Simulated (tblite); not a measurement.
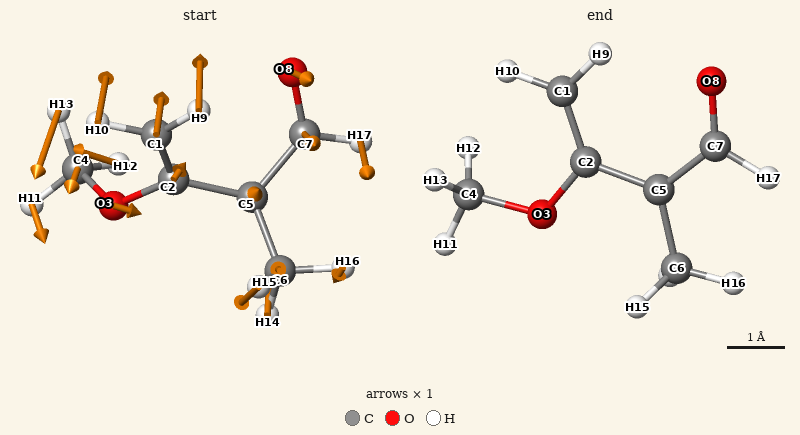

The structure of C6H9O2 (multiplicity 2) before (left) and after (right) a relaxation, at one scale. The orange arrows give the displacements, at their true length.

A ball-and-stick model, seen at a tilt.

Theory: tblite, GFN2-xTB geometry optimisation, gas phase. 

Summarise the run.

Answer. After 173 geometry steps the energy has fallen by 32.1 kcal/mol. The largest moves after the best rigid fit, 1.75 Å, are those of H13 and H17. Largest moves by element: H 1.75 Å, C 1.26 Å, O 0.99 Å. Among the contacts that change: C2–C5 1.474 → 1.428 Å, C4–H12 1.133 → 1.095 Å, C6–H16 1.124 → 1.087 Å, O3–C4 1.379 → 1.407 Å. Among the angles between lasting bonds that change: O3–C2–C5 122.8° → 112.6°, C2–O3–C4 127.0° → 118.6°, C1–C2–O3 116.0° → 124.0°. Among other motions, groups turn about C2–O3 by about 85°. The run took 1.1 s on 1 thread of Arm Neoverse V1 (shared host).
